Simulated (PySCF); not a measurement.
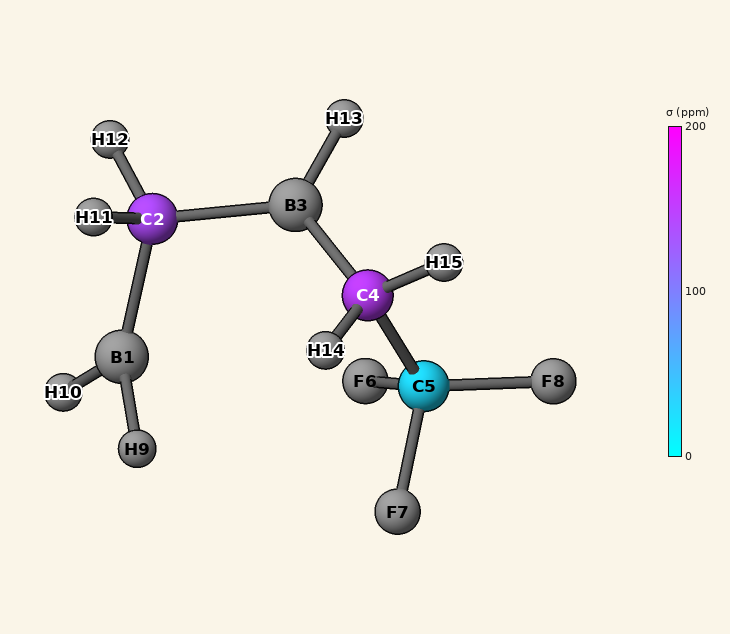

Atoms are coloured by their isotropic NMR shieldings (C only, the others grey). Geometry: a frame of a GFN2-xTB molecular-dynamics simulation, not a minimum. Properties computed with GIAO PBE0/pcSseg-1 NMR shielding, non-relativistic, gas phase (PySCF 2.14.0).

Give the isotropic NMR shieldings of the C atoms atom by atom.

| atom | σ (ppm) |
| --- | --- |
| C2 | 140.5 |
| C4 | 150.7 |
| C5 | 26.2 |

The PBE0/pcSseg-1 NMR shielding run behind this (15 atoms in its input) took 53 s (wall time) on one thread (processor not recorded).
